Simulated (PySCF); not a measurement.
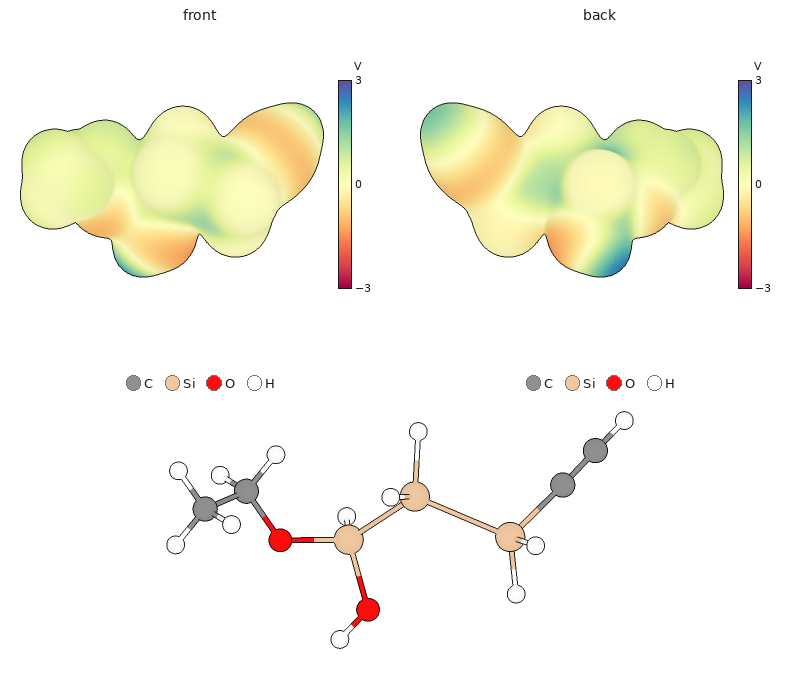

*C$_{4}$H$_{12}$O$_{2}$Si$_{3}$. The molecular electrostatic potential painted on the density surface at 0.002 e/bohr³, seen from the front and from behind; the colour scale runs from red (negative) to blue (positive). The bare structure is drawn below in the same view.*

Geometry: GFN2-xTB.

Level of theory: PBE0/pcSseg-1, SCF density, gas phase, non-relativistic (PySCF 2.14.0).

```yaml
atoms:
  - { symbol: C, position_ang: [5.1744, 1.1263, 0.2666] }
  - { symbol: C, position_ang: [4.3400, 0.2639, 0.3478] }
  - { symbol: Si, position_ang: [3.0111, -1.0225, 0.4581] }
  - { symbol: Si, position_ang: [0.9545, 0.0131, 0.7276] }
  - { symbol: Si, position_ang: [-0.4198, 0.0123, -1.1100] }
  - { symbol: O, position_ang: [-0.0878, -1.3932, -1.8548] }
  - { symbol: O, position_ang: [-1.9972, -0.1022, -0.7178] }
  - { symbol: C, position_ang: [-2.7225, 0.7518, 0.1132] }
  - { symbol: C, position_ang: [-3.7840, -0.0343, 0.8682] }
  - { symbol: H, position_ang: [5.9115, 1.8749, 0.1993] }
  - { symbol: H, position_ang: [3.4195, -1.8869, 1.5787] }
  - { symbol: H, position_ang: [3.1369, -1.8203, -0.7703] }
  - { symbol: H, position_ang: [0.2740, -0.5922, 1.8960] }
  - { symbol: H, position_ang: [1.1543, 1.4016, 1.1964] }
  - { symbol: H, position_ang: [-0.2847, 1.1179, -2.0739] }
  - { symbol: H, position_ang: [-0.7265, -1.7826, -2.4465] }
  - { symbol: H, position_ang: [-2.0474, 1.2463, 0.8236] }
  - { symbol: H, position_ang: [-3.1919, 1.5286, -0.5037] }
  - { symbol: H, position_ang: [-3.3110, -0.7983, 1.4797] }
  - { symbol: H, position_ang: [-4.4579, -0.5195, 0.1668] }
  - { symbol: H, position_ang: [-4.3542, 0.6321, 1.5092] }
```

> Which sites attract a positive test charge, and which a negative one?

A positive charge is drawn to the negative regions and a negative charge to the positive ones. The most negative region (about −1.3 V, or −30 kcal/mol for a unit charge) lies over O6, the most positive (about +2.4 V, or +55 kcal/mol for a unit charge) over H16. O6 is a likely acceptor of a hydrogen bond.

Time and hardware: the PBE0/pcSseg-1 NMR shielding run behind this (21 atoms in its input) took 1.9 min (wall time) on one thread of Arm Neoverse N1, with a peak memory of 1.1 GiB. The host was shared with other jobs, which can slow a run.
